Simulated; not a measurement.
## Run report: GeH₃ClO, molecular dynamics (part 1 of 3)

The run: molecular dynamics of GeH₃ClO. Method and program: RKS PBE/def2-SVP.

It belongs to a series of runs on one base structure; here: dynamics from the highest image of the converged band. Figures and captions count atoms from 1; the log counts them from 0 in places.

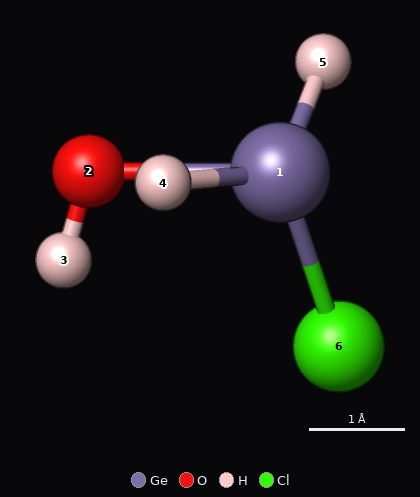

**Figure 1.** The starting structure (ball-and-stick view, seen at a tilt; atoms are numbered from 1 in the order of the input). Sticks mark near contacts. Bond lengths as drawn: Cl–Ge 2.20 Å, Ge–H 1.57 to 1.62 Å, Ge–O 2.02 Å and H–O 0.98 Å.

## The input
```yaml
crystal:
  periodic: [false, false, false]
  atoms:
    - { symbol: Ge, position_ang: [0.203434, 0.09831, -0.345751] }
    - { symbol: O, position_ang: [0.710048, 0.194109, 1.60997] }
    - { symbol: H, position_ang: [0.612054, -0.718314, 1.96158] }
    - { symbol: H, position_ang: [1.603258, -0.043032, 0.463321] }
    - { symbol: H, position_ang: [-0.773256, 1.313358, -0.520583] }
    - { symbol: Cl, position_ang: [-1.097939, -1.672531, -0.465236] }
basis:
  gaussian: { orbitals: def2-SVP }
hamiltonian:
  xc: pbe
md:
  timestep: 0.5
  n_steps: 200
  ensemble: nve
  temperature: 100.0
  initial_velocities: maxwell_boltzmann
  seed: 5260
```

Hardware: 1 thread of Intel Xeon (Granite Rapids), 32 GiB of memory available, shared host.

Launch command:
```bash
dft run input.yaml --threads 1 --pin off --max-ram 2048MiB --backend cpu --events-out ev --progress --plain --runs-dir out
```

## Output
```
Engine: dft, x86_64-unknown-linux-gnu
Functional definition: PBE
  parameter kappa = 0.804
  parameter beta = 0.06672455060314922
  exchange = pbe_x(kappa = kappa, mu = beta*pi^2/3)
  correlation = pbe_c(beta = beta)
863 factors; their error is unknown
mean field evaluation 1: about -71100.6250 eV, gradient 6.1e1 eV
mean field evaluation 2: about -70991.1043 eV, gradient 1.9e2 eV
mean field evaluation 4: about -71105.9146 eV, gradient 2.5e1 eV
mean field evaluation 8: about -71107.6125 eV, gradient 1.4e-1 eV
mean field evaluation 16: about -71107.5588 eV, gradient 3.2e-4 eV
mean field -71107.55876993 eV, -2613.1545863606 hartree, gradient 4.3e-5 eV, S^2 0.000000; 0 other end points of the search recorded, 0 dependent functions left out
the calculation of the forces begins
reference -71107.55879898 eV, -2613.1545874281 hartree; 30, 30 occupied and 49, 49 virtual orbitals, 863 factors
md step     0: t =     0.00 fs  T =   100.0 K  F+E_penalty+E_count = -71107.55876993 eV  E_kin = 0.051704 eV  conserved = -71107.50706593 eV  (26 SCF iters)
these checks for a lower state are left out or cut short: starts, cluster_reference, orbital_swaps, neighbouring_geometries, increment
863 factors; their error is unknown
mean field -71107.55859091 eV, -2613.1545797816 hartree, gradient 2.3e-5 eV, S^2 0.000000; 0 other end points of the search recorded, 0 dependent functions left out
the calculation of the forces begins
reference -71107.55861996 eV, -2613.1545808491 hartree; 30, 30 occupied and 49, 49 virtual orbitals, 863 factors
md step     1: t =     0.50 fs  T =    99.7 K  F+E_penalty+E_count = -71107.55859091 eV  E_kin = 0.051525 eV  conserved = -71107.50706573 eV  (29 SCF iters)
[... from here on the SCF iterations and repeated set-up lines of each step are left out, up to the last step ...]
md step     2: t =     1.00 fs  T =    98.6 K  F+E_penalty+E_count = -71107.55805691 eV  E_kin = 0.050992 eV  conserved = -71107.50706442 eV  (29 SCF iters)
md step     3: t =     1.50 fs  T =    97.0 K  F+E_penalty+E_count = -71107.55719062 eV  E_kin = 0.050129 eV  conserved = -71107.50706201 eV  (28 SCF iters)
md step     4: t =     2.00 fs  T =    94.7 K  F+E_penalty+E_count = -71107.55603233 eV  E_kin = 0.048974 eV  conserved = -71107.50705857 eV  (28 SCF iters)
md step     5: t =     2.50 fs  T =    92.0 K  F+E_penalty+E_count = -71107.55463677 eV  E_kin = 0.047582 eV  conserved = -71107.50705471 eV  (29 SCF iters)
md step     6: t =     3.00 fs  T =    89.0 K  F+E_penalty+E_count = -71107.55306645 eV  E_kin = 0.046016 eV  conserved = -71107.50705079 eV  (29 SCF iters)
md step     7: t =     3.50 fs  T =    85.8 K  F+E_penalty+E_count = -71107.55138476 eV  E_kin = 0.044338 eV  conserved = -71107.50704724 eV  (29 SCF iters)
md step     8: t =     4.00 fs  T =    82.4 K  F+E_penalty+E_count = -71107.54964870 eV  E_kin = 0.042604 eV  conserved = -71107.50704441 eV  (29 SCF iters)
md step     9: t =     4.50 fs  T =    79.0 K  F+E_penalty+E_count = -71107.54790204 eV  E_kin = 0.040861 eV  conserved = -71107.50704119 eV  (28 SCF iters)
md step    10: t =     5.00 fs  T =    75.7 K  F+E_penalty+E_count = -71107.54617906 eV  E_kin = 0.039138 eV  conserved = -71107.50704132 eV  (28 SCF iters)
md step    11: t =     5.50 fs  T =    72.4 K  F+E_penalty+E_count = -71107.54449251 eV  E_kin = 0.037452 eV  conserved = -71107.50704092 eV  (29 SCF iters)
md step    12: t =     6.00 fs  T =    69.3 K  F+E_penalty+E_count = -71107.54284937 eV  E_kin = 0.035808 eV  conserved = -71107.50704088 eV  (29 SCF iters)
md step    13: t =     6.50 fs  T =    66.2 K  F+E_penalty+E_count = -71107.54124965 eV  E_kin = 0.034209 eV  conserved = -71107.50704085 eV  (29 SCF iters)
md step    14: t =     7.00 fs  T =    63.2 K  F+E_penalty+E_count = -71107.53969310 eV  E_kin = 0.032653 eV  conserved = -71107.50704055 eV  (30 SCF iters)
md step    15: t =     7.50 fs  T =    60.2 K  F+E_penalty+E_count = -71107.53818393 eV  E_kin = 0.031144 eV  conserved = -71107.50703974 eV  (30 SCF iters)
md step    16: t =     8.00 fs  T =    57.4 K  F+E_penalty+E_count = -71107.53673455 eV  E_kin = 0.029696 eV  conserved = -71107.50703825 eV  (30 SCF iters)
md step    17: t =     8.50 fs  T =    54.8 K  F+E_penalty+E_count = -71107.53536828 eV  E_kin = 0.028332 eV  conserved = -71107.50703595 eV  (30 SCF iters)
md step    18: t =     9.00 fs  T =    52.4 K  F+E_penalty+E_count = -71107.53412151 eV  E_kin = 0.027089 eV  conserved = -71107.50703271 eV  (28 SCF iters)
md step    19: t =     9.50 fs  T =    50.3 K  F+E_penalty+E_count = -71107.53304573 eV  E_kin = 0.026017 eV  conserved = -71107.50702840 eV  (30 SCF iters)
md step    20: t =    10.00 fs  T =    48.7 K  F+E_penalty+E_count = -71107.53220993 eV  E_kin = 0.025187 eV  conserved = -71107.50702312 eV  (23 SCF iters)
md step    21: t =    10.50 fs  T =    47.7 K  F+E_penalty+E_count = -71107.53170165 eV  E_kin = 0.024685 eV  conserved = -71107.50701629 eV  (24 SCF iters)
md step    22: t =    11.00 fs  T =    47.6 K  F+E_penalty+E_count = -71107.53163005 eV  E_kin = 0.024622 eV  conserved = -71107.50700810 eV  (29 SCF iters)
md step    23: t =    11.50 fs  T =    48.6 K  F+E_penalty+E_count = -71107.53212580 eV  E_kin = 0.025127 eV  conserved = -71107.50699851 eV  (29 SCF iters)
md step    24: t =    12.00 fs  T =    51.0 K  F+E_penalty+E_count = -71107.53334186 eV  E_kin = 0.026354 eV  conserved = -71107.50698749 eV  (30 SCF iters)
md step    25: t =    12.50 fs  T =    55.1 K  F+E_penalty+E_count = -71107.53545448 eV  E_kin = 0.028480 eV  conserved = -71107.50697479 eV  (30 SCF iters)
md step    26: t =    13.00 fs  T =    61.3 K  F+E_penalty+E_count = -71107.53866639 eV  E_kin = 0.031706 eV  conserved = -71107.50696019 eV  (30 SCF iters)
md step    27: t =    13.50 fs  T =    70.1 K  F+E_penalty+E_count = -71107.54321257 eV  E_kin = 0.036270 eV  conserved = -71107.50694267 eV  (30 SCF iters)
md step    28: t =    14.00 fs  T =    82.1 K  F+E_penalty+E_count = -71107.54937256 eV  E_kin = 0.042451 eV  conserved = -71107.50692128 eV  (29 SCF iters)
md step    29: t =    14.50 fs  T =    97.9 K  F+E_penalty+E_count = -71107.55748733 eV  E_kin = 0.050593 eV  conserved = -71107.50689452 eV  (30 SCF iters)
md step    30: t =    15.00 fs  T =   118.2 K  F+E_penalty+E_count = -71107.56798335 eV  E_kin = 0.061123 eV  conserved = -71107.50686050 eV  (30 SCF iters)
md step    31: t =    15.50 fs  T =   144.3 K  F+E_penalty+E_count = -71107.58140282 eV  E_kin = 0.074586 eV  conserved = -71107.50681702 eV  (30 SCF iters)
md step    32: t =    16.00 fs  T =   177.3 K  F+E_penalty+E_count = -71107.59843938 eV  E_kin = 0.091678 eV  conserved = -71107.50676176 eV  (29 SCF iters)
md step    33: t =    16.50 fs  T =   219.1 K  F+E_penalty+E_count = -71107.61997644 eV  E_kin = 0.113284 eV  conserved = -71107.50669276 eV  (30 SCF iters)
md step    34: t =    17.00 fs  T =   271.8 K  F+E_penalty+E_count = -71107.64712236 eV  E_kin = 0.140513 eV  conserved = -71107.50660942 eV  (29 SCF iters)
md step    35: t =    17.50 fs  T =   337.9 K  F+E_penalty+E_count = -71107.68122736 eV  E_kin = 0.174713 eV  conserved = -71107.50651485 eV  (29 SCF iters)
md step    36: t =    18.00 fs  T =   420.5 K  F+E_penalty+E_count = -71107.72384916 eV  E_kin = 0.217429 eV  conserved = -71107.50642012 eV  (29 SCF iters)
md step    37: t =    18.50 fs  T =   522.7 K  F+E_penalty+E_count = -71107.77660401 eV  E_kin = 0.270249 eV  conserved = -71107.50635519 eV  (29 SCF iters)
md step    38: t =    19.00 fs  T =   646.7 K  F+E_penalty+E_count = -71107.84076748 eV  E_kin = 0.334385 eV  conserved = -71107.50638245 eV  (27 SCF iters)
md step    39: t =    19.50 fs  T =   792.6 K  F+E_penalty+E_count = -71107.91641188 eV  E_kin = 0.409791 eV  conserved = -71107.50662128 eV  (28 SCF iters)
md step    40: t =    20.00 fs  T =   954.5 K  F+E_penalty+E_count = -71108.00078681 eV  E_kin = 0.493527 eV  conserved = -71107.50726009 eV  (27 SCF iters)
md step    41: t =    20.50 fs  T =  1116.6 K  F+E_penalty+E_count = -71108.08585086 eV  E_kin = 0.577342 eV  conserved = -71107.50850857 eV  (27 SCF iters)
md step    42: t =    21.00 fs  T =  1248.5 K  F+E_penalty+E_count = -71108.15586278 eV  E_kin = 0.645508 eV  conserved = -71107.51035507 eV  (26 SCF iters)
md step    43: t =    21.50 fs  T =  1308.8 K  F+E_penalty+E_count = -71108.18874682 eV  E_kin = 0.676722 eV  conserved = -71107.51202473 eV  (27 SCF iters)
md step    44: t =    22.00 fs  T =  1270.4 K  F+E_penalty+E_count = -71108.16848972 eV  E_kin = 0.656866 eV  conserved = -71107.51162381 eV  (28 SCF iters)
md step    45: t =    22.50 fs  T =  1167.4 K  F+E_penalty+E_count = -71108.11124177 eV  E_kin = 0.603598 eV  conserved = -71107.50764366 eV  (27 SCF iters)
md step    46: t =    23.00 fs  T =  1118.5 K  F+E_penalty+E_count = -71108.08104093 eV  E_kin = 0.578312 eV  conserved = -71107.50272880 eV  (25 SCF iters)
md step    47: t =    23.50 fs  T =  1247.6 K  F+E_penalty+E_count = -71108.14796300 eV  E_kin = 0.645085 eV  conserved = -71107.50287841 eV  (24 SCF iters)
md step    48: t =    24.00 fs  T =  1547.3 K  F+E_penalty+E_count = -71108.30861446 eV  E_kin = 0.800006 eV  conserved = -71107.50860889 eV  (25 SCF iters)
md step    49: t =    24.50 fs  T =  1870.1 K  F+E_penalty+E_count = -71108.48077339 eV  E_kin = 0.966904 eV  conserved = -71107.51386903 eV  (25 SCF iters)
md step    50: t =    25.00 fs  T =  2068.0 K  F+E_penalty+E_count = -71108.58428572 eV  E_kin = 1.069247 eV  conserved = -71107.51503903 eV  (26 SCF iters)
md step    51: t =    25.50 fs  T =  2092.6 K  F+E_penalty+E_count = -71108.59522662 eV  E_kin = 1.081981 eV  conserved = -71107.51324584 eV  (26 SCF iters)
md step    52: t =    26.00 fs  T =  1981.3 K  F+E_penalty+E_count = -71108.53508535 eV  E_kin = 1.024421 eV  conserved = -71107.51066414 eV  (26 SCF iters)
md step    53: t =    26.50 fs  T =  1802.4 K  F+E_penalty+E_count = -71108.44036671 eV  E_kin = 0.931893 eV  conserved = -71107.50847398 eV  (26 SCF iters)
md step    54: t =    27.00 fs  T =  1618.8 K  F+E_penalty+E_count = -71108.34393629 eV  E_kin = 0.836979 eV  conserved = -71107.50695716 eV  (27 SCF iters)
md step    55: t =    27.50 fs  T =  1476.6 K  F+E_penalty+E_count = -71108.26945797 eV  E_kin = 0.763436 eV  conserved = -71107.50602215 eV  (27 SCF iters)
md step    56: t =    28.00 fs  T =  1405.0 K  F+E_penalty+E_count = -71108.23196078 eV  E_kin = 0.726443 eV  conserved = -71107.50551815 eV  (28 SCF iters)
md step    57: t =    28.50 fs  T =  1420.3 K  F+E_penalty+E_count = -71108.23972460 eV  E_kin = 0.734365 eV  conserved = -71107.50535938 eV  (28 SCF iters)
md step    58: t =    29.00 fs  T =  1527.6 K  F+E_penalty+E_count = -71108.29541006 eV  E_kin = 0.789845 eV  conserved = -71107.50556472 eV  (28 SCF iters)
md step    59: t =    29.50 fs  T =  1720.3 K  F+E_penalty+E_count = -71108.39574144 eV  E_kin = 0.889480 eV  conserved = -71107.50626144 eV  (28 SCF iters)
md step    60: t =    30.00 fs  T =  1976.6 K  F+E_penalty+E_count = -71108.52965337 eV  E_kin = 1.021985 eV  conserved = -71107.50766831 eV  (26 SCF iters)
md step    61: t =    30.50 fs  T =  2253.7 K  F+E_penalty+E_count = -71108.67527968 eV  E_kin = 1.165275 eV  conserved = -71107.51000450 eV  (24 SCF iters)
md step    62: t =    31.00 fs  T =  2484.0 K  F+E_penalty+E_count = -71108.79748608 eV  E_kin = 1.284327 eV  conserved = -71107.51315866 eV  (25 SCF iters)
md step    63: t =    31.50 fs  T =  2582.7 K  F+E_penalty+E_count = -71108.85128854 eV  E_kin = 1.335351 eV  conserved = -71107.51593774 eV  (24 SCF iters)
md step    64: t =    32.00 fs  T =  2487.8 K  F+E_penalty+E_count = -71108.80172889 eV  E_kin = 1.286281 eV  conserved = -71107.51544744 eV  (24 SCF iters)
md step    65: t =    32.50 fs  T =  2236.3 K  F+E_penalty+E_count = -71108.66547564 eV  E_kin = 1.156244 eV  conserved = -71107.50923207 eV  (25 SCF iters)
md step    66: t =    33.00 fs  T =  2005.2 K  F+E_penalty+E_count = -71108.53818932 eV  E_kin = 1.036768 eV  conserved = -71107.50142171 eV  (24 SCF iters)
md step    67: t =    33.50 fs  T =  1989.1 K  F+E_penalty+E_count = -71108.52983509 eV  E_kin = 1.028459 eV  conserved = -71107.50137634 eV  (23 SCF iters)
md step    68: t =    34.00 fs  T =  2189.8 K  F+E_penalty+E_count = -71108.64120589 eV  E_kin = 1.132228 eV  conserved = -71107.50897805 eV  (24 SCF iters)
md step    69: t =    34.50 fs  T =  2417.8 K  F+E_penalty+E_count = -71108.76504561 eV  E_kin = 1.250109 eV  conserved = -71107.51493676 eV  (24 SCF iters)
md step    70: t =    35.00 fs  T =  2501.6 K  F+E_penalty+E_count = -71108.80874678 eV  E_kin = 1.293404 eV  conserved = -71107.51534262 eV  (24 SCF iters)
md step    71: t =    35.50 fs  T =  2405.8 K  F+E_penalty+E_count = -71108.75656548 eV  E_kin = 1.243919 eV  conserved = -71107.51264679 eV  (24 SCF iters)
md step    72: t =    36.00 fs  T =  2190.6 K  F+E_penalty+E_count = -71108.64227969 eV  E_kin = 1.132644 eV  conserved = -71107.50963601 eV  (24 SCF iters)
md step    73: t =    36.50 fs  T =  1937.1 K  F+E_penalty+E_count = -71108.50897398 eV  E_kin = 1.001546 eV  conserved = -71107.50742833 eV  (24 SCF iters)
md step    74: t =    37.00 fs  T =  1709.9 K  F+E_penalty+E_count = -71108.39019555 eV  E_kin = 0.884099 eV  conserved = -71107.50609690 eV  (24 SCF iters)
md step    75: t =    37.50 fs  T =  1550.4 K  F+E_penalty+E_count = -71108.30704382 eV  E_kin = 0.801633 eV  conserved = -71107.50541120 eV  (24 SCF iters)
md step    76: t =    38.00 fs  T =  1480.6 K  F+E_penalty+E_count = -71108.27073029 eV  E_kin = 0.765554 eV  conserved = -71107.50517637 eV  (24 SCF iters)
md step    77: t =    38.50 fs  T =  1508.2 K  F+E_penalty+E_count = -71108.28515044 eV  E_kin = 0.779812 eV  conserved = -71107.50533827 eV  (25 SCF iters)
md step    78: t =    39.00 fs  T =  1627.7 K  F+E_penalty+E_count = -71108.34760071 eV  E_kin = 0.841597 eV  conserved = -71107.50600380 eV  (24 SCF iters)
md step    79: t =    39.50 fs  T =  1817.7 K  F+E_penalty+E_count = -71108.44724734 eV  E_kin = 0.939819 eV  conserved = -71107.50742790 eV  (25 SCF iters)
md step    80: t =    40.00 fs  T =  2034.2 K  F+E_penalty+E_count = -71108.56169208 eV  E_kin = 1.051780 eV  conserved = -71107.50991166 eV  (24 SCF iters)
md step    81: t =    40.50 fs  T =  2205.1 K  F+E_penalty+E_count = -71108.65357157 eV  E_kin = 1.140151 eV  conserved = -71107.51342101 eV  (24 SCF iters)
md step    82: t =    41.00 fs  T =  2237.4 K  F+E_penalty+E_count = -71108.67348429 eV  E_kin = 1.156812 eV  conserved = -71107.51667183 eV  (26 SCF iters)
md step    83: t =    41.50 fs  T =  2062.0 K  F+E_penalty+E_count = -71108.58236161 eV  E_kin = 1.066114 eV  conserved = -71107.51624753 eV  (26 SCF iters)
md step    84: t =    42.00 fs  T =  1725.6 K  F+E_penalty+E_count = -71108.40126324 eV  E_kin = 0.892178 eV  conserved = -71107.50908477 eV  (26 SCF iters)
md step    85: t =    42.50 fs  T =  1440.3 K  F+E_penalty+E_count = -71108.24497739 eV  E_kin = 0.744714 eV  conserved = -71107.50026335 eV  (26 SCF iters)
md step    86: t =    43.00 fs  T =  1429.7 K  F+E_penalty+E_count = -71108.24029288 eV  E_kin = 0.739233 eV  conserved = -71107.50105988 eV  (26 SCF iters)
md step    87: t =    43.50 fs  T =  1674.5 K  F+E_penalty+E_count = -71108.37602961 eV  E_kin = 0.865799 eV  conserved = -71107.51023028 eV  (26 SCF iters)
md step    88: t =    44.00 fs  T =  1938.9 K  F+E_penalty+E_count = -71108.51886785 eV  E_kin = 1.002503 eV  conserved = -71107.51636501 eV  (26 SCF iters)
md step    89: t =    44.50 fs  T =  2033.0 K  F+E_penalty+E_count = -71108.56711819 eV  E_kin = 1.051165 eV  conserved = -71107.51595301 eV  (26 SCF iters)
md step    90: t =    45.00 fs  T =  1933.5 K  F+E_penalty+E_count = -71108.51221722 eV  E_kin = 0.999677 eV  conserved = -71107.51254040 eV  (25 SCF iters)
```

The PBE/def2-SVP dynamics run behind this (6 atoms in its input) took 3 min on one thread of Intel Xeon 6975P-C (Granite Rapids). The machine was shared with other jobs. The program was a development build.
